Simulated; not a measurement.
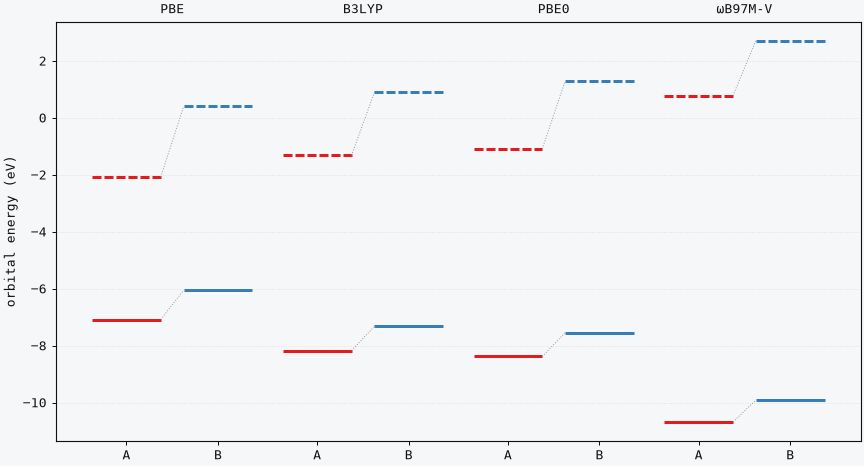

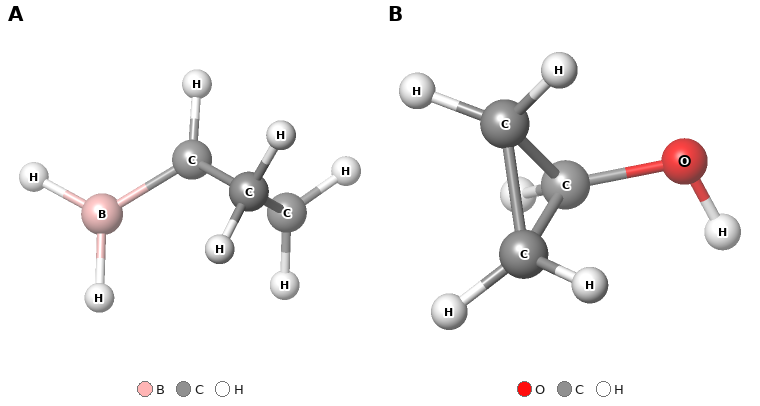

One change: A, C₃H₇B (SMILES BC1CC1), becomes B, C₃H₆O (SMILES OC1CC1). BH₂ on C is replaced by OH. HOMO (solid) and LUMO (dashed) computed in def2-TZVPP at PBE0-D4/def2-TZVP geometries, both minima by their frequencies, gas phase. Empty levels above zero depend strongly on the basis.

### What does the change do to HOMO and LUMO?

PBE: the HOMO rises by 1.03 eV, the LUMO rises by 2.48 eV, and the separation goes from 5.01 to 6.46 eV. B3LYP: the HOMO rises by 0.85 eV, the LUMO rises by 2.22 eV, and the separation goes from 6.85 to 8.22 eV. PBE0: the HOMO rises by 0.84 eV, the LUMO rises by 2.38 eV, and the separation goes from 7.29 to 8.84 eV. ωB97M-V: the HOMO rises by 0.77 eV, the LUMO rises by 1.93 eV, and the separation goes from 11.46 to 12.62 eV.

### Do the functionals agree on the effect?

They agree on the direction for both levels; the HOMO shift lies between 0.77 and 1.03 eV and the LUMO shift between 1.93 and 2.48 eV, while the separations themselves differ by up to 6.4 eV between functionals.
